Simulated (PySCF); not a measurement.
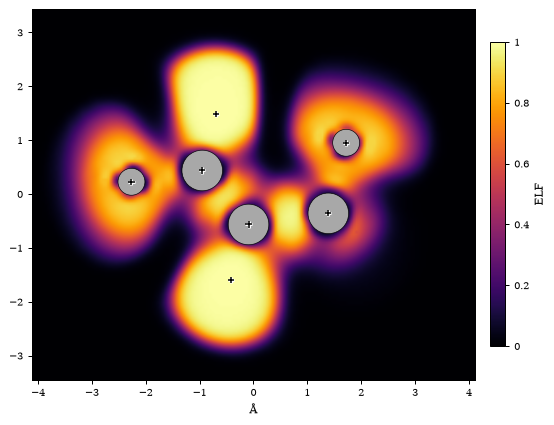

The electron localisation function on a plane through atoms (crosses mark nuclei in the plane; grey discs cover the cores).

Level of theory: PBE0/pcSseg-1, SCF density, gas phase, non-relativistic in PySCF 2.14.0.

Candidates:
A. C$_{3}$H$_{3}$F$_{3}$ (SMILES F/C=C/C(F)F)
B. C$_{4}$H$_{15}$N$_{3}$Si (SMILES C[SiH2]NC(CN)CN)
C. C$_{2}$H$_{15}$NOSi$_{4}$

**Which system is this?**

Candidate A: C$_{3}$H$_{3}$F$_{3}$ on the plane of atoms C3, C2 and H7, which holds F, C and H. C–C (1.32 Å): the ELF peaks at about 0.90 between the atoms: a short, multiple covalent bond. C–F (1.33 Å): the ELF peaks at about 0.85 between the atoms, as expected for a polar covalent bond.

Run times: 3 timed runs behind this (PBE0/pcSseg-1 NMR shielding; inputs of 9 to 23 atoms) took 18 s to 2.2 min of wall time each, on one thread of Arm Neoverse N1. The hosts were shared with other jobs, which can slow a run.
